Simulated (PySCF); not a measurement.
## Interaction-energy calculation of HS$_{2}$F$_{2}$ (charge −1)

System: HS$_{2}$F$_{2}$, charge −1.
Method: CCSD(T)/aug-cc-pVDZ and MP2/aug-cc-pVTZ, aug-cc-pVQZ counterpoise interaction energy, frozen core, gas phase (PySCF 2.14.0).

The geometry comes from this level: PBE0-D3(BJ)/def2-TZVPD, rigid scan.

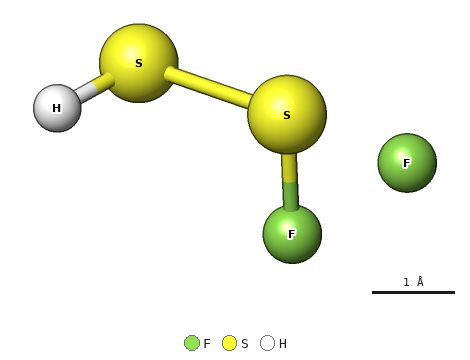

The structure (ball-and-stick view, seen at a tilt).

**Input**
```
{"job": {"kind": "intercc", "basis": "aug-cc-pVDZ", "basis_mid": "aug-cc-pVTZ", "basis_large": "aug-cc-pVQZ"}, "charge": -1, "multiplicity": 1, "parts": [{"atoms": "0-2", "charge": 0, "multiplicity": 1}, {"atoms": "3-4", "charge": -1, "multiplicity": 1}]}
F     -1.188197    -0.420103     0.107307
S     -0.082605     0.761310    -0.194500
F      1.182113    -0.600557     0.000917
S     -1.796728     2.354974    -0.477013
H     -2.017213     2.685554     0.809598
```

The first line tells a small driver script what to run in PySCF; the rest is the geometry in Å.

Launched with:
```bash
OMP_NUM_THREADS=1 python <driver script> task.json out
```

**What the program printed**
```
part 1, own basis, geometry of the cluster: E = -596.3966373431 (as before)

part 2, own basis, geometry of the cluster
final grid: 17120 points
cycle   1  E = -398.0967501515  dE = -2.443e-01  |g| = 3.277e-01  |ddm| = 1.823e+00
cycle   2  E = -398.1374957630  dE = -4.075e-02  |g| = 1.752e-01  |ddm| = 9.871e-01
cycle   3  E = -398.1452158034  dE = -7.720e-03  |g| = 1.975e-02  |ddm| = 2.362e-01
cycle   4  E = -398.1454855117  dE = -2.697e-04  |g| = 6.007e-03  |ddm| = 5.507e-02
cycle   5  E = -398.1455225633  dE = -3.705e-05  |g| = 1.040e-03  |ddm| = 2.070e-02
cycle   6  E = -398.1455237861  dE = -1.223e-06  |g| = 1.798e-04  |ddm| = 3.771e-03
cycle   7  E = -398.1455238182  dE = -3.202e-08  |g| = 5.816e-05  |ddm| = 6.609e-04
cycle   8  E = -398.1455238214  dE = -3.225e-09  |g| = 1.564e-05  |ddm| = 2.500e-04
cycle   9  E = -398.1455238217  dE = -3.276e-10  |g| = 2.707e-06  |ddm| = 7.543e-05
converged SCF energy = -398.1455238217

part 1, own basis, relaxed alone: E = -596.4448807702 (as before)

part 2, own basis, relaxed alone: E = -398.1455263899 (as before)

cluster
final grid: 6040 points
cycle   1  E = -994.5797076063  dE = -1.107e-01  |g| = 1.659e-01  |ddm| = 1.367e+00
[... 42 cycles left out ...]
cycle   1  E = -596.4162266284  dE = -1.322e-04  |g| = 2.088e-03  |ddm| = 4.606e-01
cycle   2  E = -596.4162278370  dE = -1.209e-06  |g| = 2.359e-04  |ddm| = 4.280e-02
cycle   3  E = -596.4162278564  dE = -1.942e-08  |g| = 2.241e-05  |ddm| = 5.494e-03
cycle   4  E = -596.4162278566  dE = -1.872e-10  |g| = 1.301e-05  |ddm| = 2.244e-04
converged SCF energy = -596.4162278566

part 2 in the basis of the cluster
final grid: 6040 points
cycle   1  E = -398.1486482214  dE = -1.591e-05  |g| = 1.069e-03  |ddm| = 1.852e-01
cycle   2  E = -398.1486488375  dE = -6.161e-07  |g| = 2.822e-04  |ddm| = 3.659e-02
cycle   3  E = -398.1486489065  dE = -6.895e-08  |g| = 1.410e-04  |ddm| = 8.454e-03
cycle   4  E = -398.1486489186  dE = -1.216e-08  |g| = 3.317e-05  |ddm| = 2.783e-03
cycle   5  E = -398.1486489202  dE = -1.574e-09  |g| = 7.414e-06  |ddm| = 3.789e-04
cycle   6  E = -398.1486489203  dE = -6.128e-11  |g| = 2.010e-06  |ddm| = 1.916e-04
converged SCF energy = -398.1486489203

Interaction energy (kcal/mol)
  counterpoise      -54.183
  uncorrected       -54.962
  dispersion part     0.000
  deformation        21.452
  binding           -32.731

Decomposition of the uncorrected value (kcal/mol)
  electrostatic     -97.395
  Pauli             142.873
  orbital           -88.618
  dispersion          0.000
  correlation       -11.821

Charge of each part in the cluster: -0.308 -0.692
part 1 in the basis of the cluster: E(HF) = -596.328549472  E2 = -0.568605235  E(CCSD corr) = -0.581566399  (T) = -0.019897846
part 2 in the basis of the cluster: E(HF) = -398.133930336  E2 = -0.161981903  E(CCSD corr) = -0.178795054  (T) = -0.006205773
cluster: E(HF) = -994.527855804  E2 = -0.739067541  E(CCSD corr) = -0.762031670  (T) = -0.027435750

Counterpoise interaction energy (kcal/mol)
  hf_small                 -41.024
  mp2_small                -46.346
  ccsd_small               -42.072
  ccsdt_small              -42.908
  hf_large                 -43.046
  mp2_large                -54.183
  hf_middle                -42.653
  mp2_middle               -52.105
  scs_mp2_large            -50.082
  mp2_limit                -55.413
  ccsdt_less_mp2             3.438
  ccsdt_limit_estimate     -51.976
  bsse_mp2_large             0.778
```

**Summary**

| quantity | value |
| --- | --- |
| outcome | converged |
| T1 diagnostic | 0.018 |
| hardware | 1 CPU thread, shared host |
| wall time | 5.3 min |
| peak memory | 1.5 GiB |

Hardware: one thread of Arm Neoverse N1. The machine was shared with other jobs.
